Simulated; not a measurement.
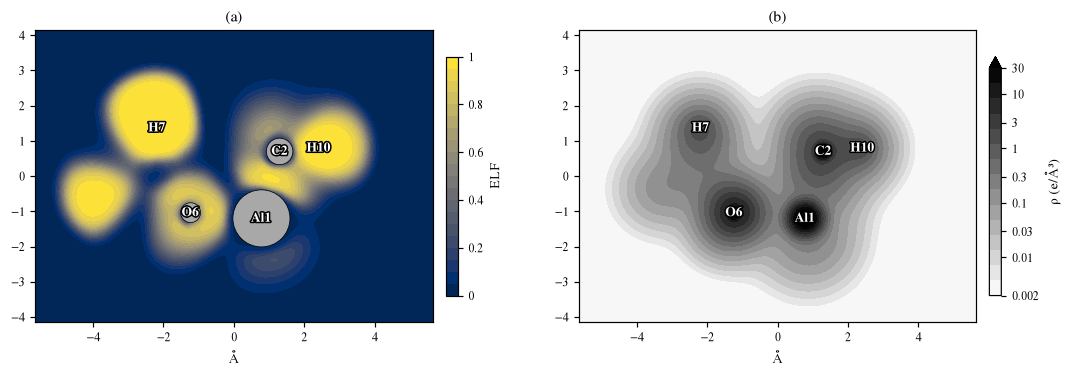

Figure 1: CH9AlOSi. (a) ELF; (b) total electron density on the plane of atoms C2, Al1 and O6. Grey discs cover the atomic cores in the ELF map.

The reactant side of a reaction path; geometry: PBE0-D4/def2-TZVP.

These are results of RKS PBE0-D4/def2-TZVPP, not measurements.

Input file:

```
crystal:
  periodic: [false, false, false]
  atoms:
    - {symbol: Al, position_ang: [-0.249478, -1.315479, 0.696475]}
    - {symbol: C, position_ang: [-1.770673, -0.072814, 0.538229]}
    - {symbol: H, position_ang: [-0.268712, -2.666427, -0.174293]}
    - {symbol: H, position_ang: [0.541310, -1.341680, 2.086391]}
    - {symbol: Si, position_ang: [1.340386, 1.252507, -0.715331]}
    - {symbol: O, position_ang: [1.096290, -0.406822, -0.501556]}
    - {symbol: H, position_ang: [0.335202, 1.785515, -1.660741]}
    - {symbol: H, position_ang: [1.198508, 1.832649, 0.632427]}
    - {symbol: H, position_ang: [2.706379, 1.423733, -1.262455]}
    - {symbol: H, position_ang: [-2.624902, -0.452664, 1.110167]}
    - {symbol: H, position_ang: [-1.557460, 0.923582, 0.941303]}
    - {symbol: H, position_ang: [-2.115902, 0.050370, -0.493586]}
    - {symbol: H, position_ang: [1.369151, -1.012368, -1.197030]}
basis:
  gaussian: {orbitals: def2-TZVPP}
hamiltonian: {xc: pbe0, dispersion: d4}
output: {orbitals: {seedname: orbitals}}
```

Command:

```sh
dft run in.yaml --threads 4 --pin off --events-out ev --progress --plain --max-ram 9574MiB
```

Interpret the plot.

Answer.
- The plane passes through Al, C, O and H nuclei.
- C–Al (1.97 Å): ρ at the midpoint is about 0.7 e/Å³; the ELF peaks at about 0.95 between the atoms; a polar covalent bond.
- Al–O (2.02 Å): ρ at the midpoint is about 0.4 e/Å³; the ELF peaks at about 0.90 in the valence shell of O, 0.6 Å from its nucleus, and is about 0.50 at the midpoint.
- C–H (1.10 Å): ρ is about 1.9 e/Å³ halfway; the ELF climbs to about 1 towards the hydrogen, as it does in any bond to H (a covalent bond by its length).

Time and hardware: the PBE0-D4/def2-TZVPP run behind this (13 atoms in its input) needed 8 s (wall time) on 4 threads of Intel Xeon at 2.5 GHz. The host was shared with other jobs. The program was a development build.
